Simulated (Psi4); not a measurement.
# BHO2 (oxoborinic acid): PBE/def2-TZVPP

What is the vertical ionisation energy of BHO2 (oxoborinic acid) at PBE/def2-TZVPP? 

The results are computed with Psi4 1.11.

### Step 1. The structure to begin with

The species is BHO2 (4 atoms), meant as a singlet with charge 0. As SMILES, `O=BO`. The shape is that of a PBE0-D4/def2-TZVP optimisation.

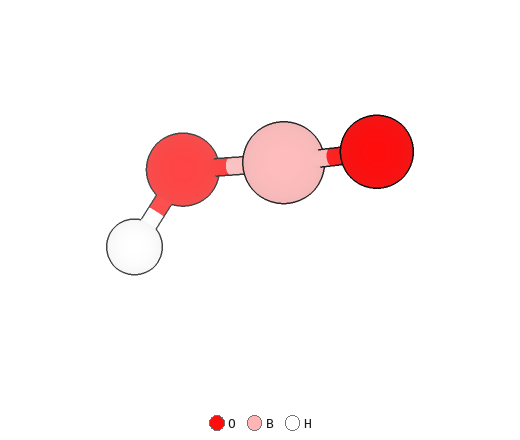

Viewed from a chosen angle; oxygen red, boron pink, hydrogen white.

### Step 2. Energy and gradient at PBE/def2-TZVPP

Contents of calc.in:

```
memory 1.6 GB

molecule molecule1 {
  O     -1.555100     0.523500     0.428500
  B     -0.423900     0.132000     0.248600
  O      0.816700    -0.302000     0.108600
  H      1.162300    -0.353500    -0.785700
  symmetry c1
}

set globals {
  basis def2-TZVPP
  reference rks
  puream true
  e_convergence 1e-09
  d_convergence 1e-08
  scf_type pk
  dft_radial_points 99
  dft_spherical_points 590
}

e, wfn = gradient('pbe', return_wfn=True)
oeprop(wfn, 'QUADRUPOLE', 'WIBERG_LOWDIN_INDICES', 'DIPOLE')
```

Command:

```sh
$ psi4 -i calc.in -o calc.out -n 1
```

calc.out:

```text
Psi4 1.11 release

gradient() will perform analytic gradient computation.

   => Loading Basis Set <=

    Name: DEF2-TZVPP
    Role: ORBITAL
    Keyword: BASIS

         ---------------------------------------------------------
                                   SCF
                              RKS Reference
                        1 Threads,   1525 MiB Core
         ---------------------------------------------------------

  ==> Geometry <==

    Molecular point group: c1
    Full point group: C1

    Geometry (in Angstrom), charge = 0, multiplicity = 1:

       Center              X                  Y                   Z               Mass
    ------------   -----------------  -----------------  -----------------  -----------------
         O           -1.207289231193     0.418065864451     0.189084827602    15.994914619570
         B           -0.076089231193     0.026565864451     0.009184827602    11.009305360000
         O            1.164510768807    -0.407434135549    -0.130815172398    15.994914619570
         H            1.510110768807    -0.458934135549    -1.025115172398     1.007825032230

  Running in c1 symmetry.

  Rotational constants: A =     25.46246  B =      0.31057  C =      0.30682 [cm^-1]
  Rotational constants: A = 763345.42928  B =   9310.56247  C =   9198.36950 [MHz]
  Nuclear repulsion =   54.005576575383920

  Charge       = 0
  Multiplicity = 1
  Electrons    = 22
  Nalpha       = 11
  Nbeta        = 11

  ==> Algorithm <==

  SCF Algorithm Type is PK.
  DIIS enabled.
  MOM disabled.
  Fractional occupation disabled.
  Guess Type is SAD.
  Energy threshold   = 1.00e-09
  Density threshold  = 1.00e-08
  Integral threshold = 1.00e-12

  ==> Primary Basis <==

  Basis Set: DEF2-TZVPP
    Blend: DEF2-TZVPP
    Number of shells: 39
    Number of basis functions: 107
    Number of Cartesian functions: 123
    Spherical Harmonics?: true
    Max angular momentum: 3

  ==> DFT Potential <==

   => LibXC <=

    Version 7.1.2

   => Composite Functional: PBE <=

    PBE GGA Exchange-Correlation Functional

    Deriv               =              1
    GGA                 =           TRUE
    Meta                =          FALSE

    Exchange Hybrid     =          FALSE
    MP2 Hybrid          =          FALSE

   => Exchange Functionals <=

    1.0000     XC_GGA_X_PBE

   => Correlation Functionals <=

    1.0000     XC_GGA_C_PBE

   => LibXC Density Thresholds  <==

    XC_GGA_C_PBE:  1.00E-12
    XC_GGA_X_PBE:  1.00E-15

   => Molecular Quadrature <=

    Radial Scheme          =       TREUTLER
    Pruning Scheme         =           NONE
    Nuclear Scheme         =       TREUTLER

    Blocking Scheme        =         OCTREE
    BS radius alpha        =              1
    Pruning alpha          =              1
    Radial Points          =             99
    Spherical Points       =            590
    Total Points           =         226587
    Total Blocks           =           1685
    Max Points             =            256
    Max Functions          =            106
    Weights Tolerance      =       1.00E-15

  ==> Integral Setup <==

  Using in-core PK algorithm.
   Calculation information:
      Number of atoms:                   4
      Number of AO shells:              39
      Number of primitives:             68
      Number of atomic orbitals:       123
      Number of basis functions:       107

      Integral cutoff                 1.00e-12
      Number of threads:                 1

  Performing in-core PK
  Using 33391062 doubles for integral storage.
  We computed 283991 shell quartets total.
  Whereas there are 304590 unique shell quartets.

  ==> DiskJK: Disk-Based J/K Matrices <==

    J tasked:                  Yes
    K tasked:                   No
    wK tasked:                  No
    Memory [MiB]:             1000
    Schwarz Cutoff:          1E-12

  Cached 20.0% of DFT collocation blocks in 0.111 [GiB].

  Minimum eigenvalue in the overlap matrix is 1.4151128591E-04.
  Reciprocal condition number of the overlap matrix is 2.3569503283E-05.
    Using symmetric orthogonalization.

  ==> Pre-Iterations <==

  SCF Guess: Superposition of Atomic Densities via on-the-fly atomic UHF (no occupation information).

   -------------------------
    Irrep   Nso     Nmo
   -------------------------
     A        107     107
   -------------------------
    Total     107     107
   -------------------------

  ==> Iterations <==

                        Total Energy        Delta E     RMS |[F,P]|

   @RKS iter SAD:  -175.25357594714245   -1.75254e+02   0.00000e+00
   @RKS iter   1:  -175.47770504556823   -2.24129e-01   9.91070e-03 ADIIS/DIIS
   @RKS iter   2:  -173.63522745324110    1.84248e+00   2.05895e-02 ADIIS/DIIS
   @RKS iter   3:  -175.74632958875591   -2.11110e+00   5.06996e-03 ADIIS/DIIS
   @RKS iter   4:  -175.84407242857901   -9.77428e-02   2.47652e-03 ADIIS/DIIS
   @RKS iter   5:  -175.86603570170018   -2.19633e-02   5.12516e-04 ADIIS/DIIS
   @RKS iter   6:  -175.86720928396139   -1.17358e-03   1.52592e-04 ADIIS/DIIS
   @RKS iter   7:  -175.86732901874379   -1.19735e-04   2.38814e-05 DIIS
   @RKS iter   8:  -175.86733139921441   -2.38047e-06   4.34319e-06 DIIS
   @RKS iter   9:  -175.86733146989170   -7.06773e-08   1.07623e-06 DIIS
   @RKS iter  10:  -175.86733147498910   -5.09741e-09   2.16622e-07 DIIS
   @RKS iter  11:  -175.86733147519251   -2.03414e-10   1.56108e-08 DIIS
   @RKS iter  12:  -175.86733147519325   -7.38964e-13   9.86421e-10 DIIS
  Energy and wave function converged.

  ==> Post-Iterations <==

   Electrons on quadrature grid:
      Ntotal   =   22.0000000387 ; deviation = 3.871e-08

    Orbital Energies [Eh]
    ---------------------

    Doubly Occupied:

       1A    -18.824160     2A    -18.734559     3A     -6.554766
       4A     -1.001633     5A     -0.888030     6A     -0.567485
       7A     -0.409262     8A     -0.380117     9A     -0.352936
      10A     -0.298001    11A     -0.285689

    Virtual:

      12A     -0.048452    13A      0.012240    14A      0.035937
      15A      0.038872    16A      0.110755    17A      0.122755
      18A      0.153119    19A      0.191901    20A      0.301027
      21A      0.341425    22A      0.350371    23A      0.384184
      24A      0.394241    25A      0.407846    26A      0.499995
      27A      0.544496    28A      0.556425    29A      0.581030
      30A      0.642423    31A      0.670055    32A      0.679751
      33A      0.715202    34A      0.756337    35A      0.806627
      36A      0.822342    37A      0.865336    38A      0.991833
      39A      1.045584    40A      1.147116    41A      1.339241
      42A      1.369103    43A      1.432741    44A      1.556546
      45A      1.560978    46A      1.580899    47A      1.618882
      48A      1.651510    49A      1.666354    50A      1.725287
      51A      1.760747    52A      1.817883    53A      1.865213
      54A      1.908953    55A      1.975169    56A      2.055345
      57A      2.164396    58A      2.195564    59A      2.287929
      60A      2.324711    61A      2.411423    62A      2.426897
      63A      2.614509    64A      2.763047    65A      2.828583
      66A      2.873809    67A      2.970932    68A      3.045868
      69A      3.105868    70A      3.220308    71A      3.252194
      72A      3.301433    73A      3.513892    74A      3.824243
      75A      3.885510    76A      3.924890    77A      4.109018
      78A      4.213047    79A      4.309503    80A      4.727608
      81A      5.057077    82A      5.057716    83A      5.135215
      84A      5.212451    85A      5.373278    86A      5.385502
      87A      5.537378    88A      5.622836    89A      5.739528
      90A      5.781915    91A      6.202054    92A      6.233151
      93A      6.344945    94A      6.370220    95A      6.420218
      96A      6.430861    97A      6.492149    98A      6.494506
      99A      6.646386   100A      6.726670   101A      6.767955
     102A      7.044248   103A      7.130434   104A      7.270187
     105A     16.522319   106A     43.286544   107A     43.375377

    Final Occupation by Irrep:
              A
    DOCC [    11 ]
    NA   [    11 ]
    NB   [    11 ]

  @RKS Final Energy:  -175.86733147519325

   => Energetics <=

    Nuclear Repulsion Energy =             54.0055765753839196
    One-Electron Energy =                -347.8185297444459820
    Two-Electron Energy =                 139.4069273366189634
    DFT Exchange-Correlation Energy =     -21.4613056427501654
    Empirical Dispersion Energy =           0.0000000000000000
    VV10 Nonlocal Energy =                  0.0000000000000000
    Total Energy =                       -175.8673314751932537

Computation Completed

Properties will be evaluated at   0.000000,   0.000000,   0.000000 [a0]

Properties computed using the SCF density matrix

 Multipole Moments:

 ------------------------------------------------------------------------------------
     Multipole            Electronic (a.u.)      Nuclear  (a.u.)        Total (a.u.)
 ------------------------------------------------------------------------------------

 L = 1.  Multiply by 2.5417464519 to convert [e a0] to [Debye]
 Dipole X            :         -0.2911679            1.4880401            1.1968722
 Dipole Y            :          0.0877141           -0.4555203           -0.3678062
 Dipole Z            :          0.2070547           -0.9694934           -0.7624387
 Magnitude           :                                                    1.4659800

 ------------------------------------------------------------------------------------

	total time  =          7 seconds =       0.12 minutes

         ------------------------------------------------------------
                                   SCF GRAD
         ------------------------------------------------------------

  ==> Geometry <==

    Molecular point group: c1
    Full point group: C1

    Geometry (in Angstrom), charge = 0, multiplicity = 1:

       Center              X                  Y                   Z               Mass
    ------------   -----------------  -----------------  -----------------  -----------------
         O           -1.207289231193     0.418065864451     0.189084827602    15.994914619570
         B           -0.076089231193     0.026565864451     0.009184827602    11.009305360000
         O            1.164510768807    -0.407434135549    -0.130815172398    15.994914619570
         H            1.510110768807    -0.458934135549    -1.025115172398     1.007825032230

  Nuclear repulsion =   54.005576575383920

  ==> Basis Set <==

  Basis Set: DEF2-TZVPP
    Blend: DEF2-TZVPP
    Number of shells: 39
    Number of basis functions: 107
    Number of Cartesian functions: 123
    Spherical Harmonics?: true
    Max angular momentum: 3

  ==> DirectJKGrad: Integral-Direct SCF Gradients <==

    Gradient:                    1
    J tasked:                  Yes
    K tasked:                   No
    wK tasked:                  No
    Integrals threads:           1
    Schwarz Cutoff:          1E-12

  ==> DFT Potential <==

   => LibXC <=

    Version 7.1.2

   => Composite Functional: PBE <=

    PBE GGA Exchange-Correlation Functional

    Deriv               =              1
    GGA                 =           TRUE
    Meta                =          FALSE

    Exchange Hybrid     =          FALSE
    MP2 Hybrid          =          FALSE

   => Exchange Functionals <=

    1.0000     XC_GGA_X_PBE

   => Correlation Functionals <=

    1.0000     XC_GGA_C_PBE

   => LibXC Density Thresholds  <==

    XC_GGA_C_PBE:  1.00E-12
    XC_GGA_X_PBE:  1.00E-15

   => Molecular Quadrature <=

    Radial Scheme          =       TREUTLER
    Pruning Scheme         =           NONE
    Nuclear Scheme         =       TREUTLER

    Blocking Scheme        =         OCTREE
    BS radius alpha        =              1
    Pruning alpha          =              1
    Radial Points          =             99
    Spherical Points       =            590
    Total Points           =         226587
    Total Blocks           =           1685
    Max Points             =            256
    Max Functions          =            106
    Weights Tolerance      =       1.00E-15

  -Total Gradient:
     Atom            X                  Y                   Z
    ------   -----------------  -----------------  -----------------
       1        0.020582213541    -0.007073050532    -0.003887650198
       2       -0.009883665991     0.003297021501     0.003086368047
       3       -0.007624421770     0.003272785391    -0.006597575909
       4       -0.003074209131     0.000503246727     0.007399186048

	total time  =          4 seconds =       0.07 minutes

Properties will be evaluated at   0.000000,   0.000000,   0.000000 [a0]
OEProp: No title given, name of density matrix used for the following properties is 'SCF density'

 Multipole Moments:

 ------------------------------------------------------------------------------------
     Multipole            Electronic (a.u.)      Nuclear  (a.u.)        Total (a.u.)
 ------------------------------------------------------------------------------------

 L = 1.  Multiply by 2.5417464519 to convert [e a0] to [Debye]
 Dipole X            :         -0.2911679            1.4880401            1.1968722
 Dipole Y            :          0.0877141           -0.4555203           -0.3678062
 Dipole Z            :          0.2070547           -0.9694934           -0.7624387
 Magnitude           :                                                    1.4659800

 L = 2.  Multiply by 1.3450342976 to convert [e a0^2] to [Debye ang]
 Quadrupole XX       :       -102.3823855           88.6282701          -13.7541154
 Quadrupole XY       :         31.2382215          -30.4849345            0.7532870
 Quadrupole XZ       :         14.7330797          -16.4142489           -1.6811692
 Quadrupole YY       :        -22.8434149           10.5003676          -12.3430473
 Quadrupole YZ       :         -5.0114519            5.4654011            0.4539492
 Quadrupole ZZ       :        -15.4569672            5.2644937          -10.1924735
 Traceless XX        :        -55.4881296           53.8305597           -1.6575700
 Traceless YY        :         24.0508409          -24.2973429           -0.2465019
 Traceless ZZ        :         31.4372887          -29.5332168            1.9040719

 ------------------------------------------------------------------------------------

  Wiberg Bond Indices using Orthogonal Lowdin Orbitals:

  Irrep: 1 Size: 4 x 4

                 1                   2                   3                   4

    1     0.00000000000000     3.05314362190893     0.14368399653348     0.02066687836700
    2     3.05314362190893     0.00000000000000     1.97199282010902     0.25700016950658
    3     0.14368399653348     1.97199282010902     0.00000000000000     1.28217167811910
    4     0.02066687836700     0.25700016950658     1.28217167811910     0.00000000000000

  Atomic Valences:

 #  #
 Irrep: 1
      1:    3.217494496809402
      2:    5.282136611524520
      3:    3.397848494761595
      4:    1.559838725992680

    Psi4 run time: 0:00:10.99
```

It took 12 s on 1 thread of AMD EPYC 9B45 (Zen 5), shared host; peak memory 0.58 GiB.

(Continued in part 2 of 2.)
